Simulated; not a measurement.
C₃H₇Cl₃OZr

```xyz
15

Zr   -0.9249   -0.8204   -2.2124
O    -0.0660   -0.5093   -0.5651
C     0.5394   -0.1632    0.6779
C    -0.5418   -0.0661    1.7511
C     1.3414    1.1236    0.5031
H     1.2337   -0.9971    0.9301
H    -1.2558    0.7468    1.5100
H    -0.0878    0.1497    2.7382
H    -1.1051   -1.0163    1.8291
H     2.0904    1.0142   -0.3056
H     0.6693    1.9679    0.2481
H     1.8764    1.3757    1.4401
Cl    0.5910   -0.2649   -3.9341
Cl   -2.8362    0.5602   -2.3024
Cl   -1.5242   -3.1007   -2.3081
```

Geometry: PBE-D4/def2-SVP; core potentials replace the inner electrons of Zr.

Theory: RKS PBE0-D4/def2-TZVP.

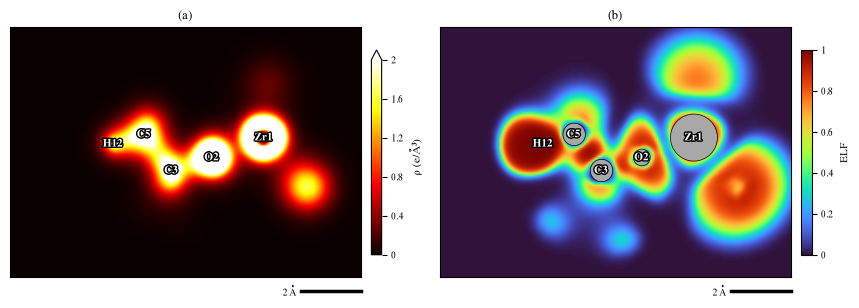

Figure 1. (a) electron density; (b) ELF on the plane of atoms O2, C3 and C5. Grey discs cover the atomic cores in the ELF map.

Question: Read the bonding off the picture.

Answer:
- The plane passes through Zr, O, C and H nuclei.
- C–O (1.43 Å): the density is about 1.9 e/Å³ at the midpoint, with its minimum of 1.6 e/Å³ about 0.5 Å from C; the ELF peaks at about 0.85 between the atoms: a polar covalent bond.
- C–C (1.53 Å): the density is about 1.7 e/Å³ at the midpoint; the ELF peaks at about 0.95 between the atoms, as expected for a covalent bond.
- Zr–O (1.88 Å): the density is about 1 e/Å³ at the midpoint; the ELF peaks at about 0.75 in the valence shell of O, 0.5 Å from its nucleus, and drops to about 0.25 between the two atoms.
- C–H (1.11 Å): ρ at the midpoint is about 1.9 e/Å³; the ELF climbs to about 1 towards the hydrogen, as it does in any bond to H (an ordinary covalent bond to hydrogen).

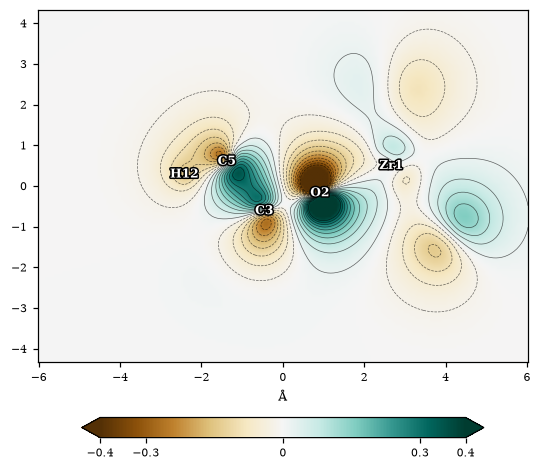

Figure 2. The HOMO−1 on the plane of atoms O2, C3 and C5 (values in Å⁻³ᐟ²; the overall sign is arbitrary).

Question: What is the character of this orbital?

Answer: It lies mainly on O2 (about 30 %), Cl13 (about 25 %), Cl15 (about 15 %) and C3 (about 5 %). Its energy is −9.02 eV.

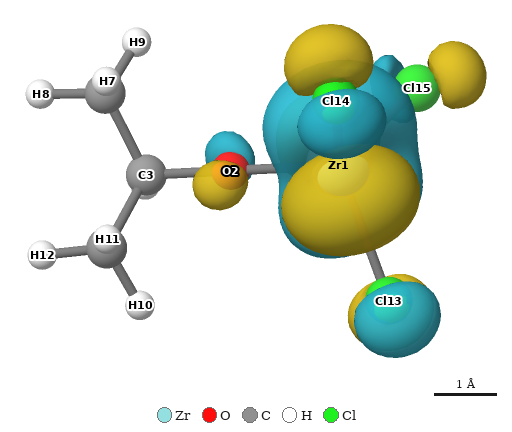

Figure 3. The LUMO at ±0.1 Å⁻³ᐟ² (yellow and cyan are the two phases), seen at a tilt.

Question: Where does this orbital lie, and at what energy?

Answer: It lies mainly on Zr1 (about 70 %), Cl14 (about 10 %), Cl13 (about 10 %) and Cl15 (about 5 %). Its energy is −1.88 eV.

The PBE0-D4/def2-TZVP single point behind this (15 atoms in its input) took 11 s (wall time) on 4 threads of Arm Neoverse V2. Command: `dft run in.yaml --threads 4 --pin off --events-out ev --progress --plain --max-ram 4787MiB`. The host was shared, so the time is rough. The program was a development build.
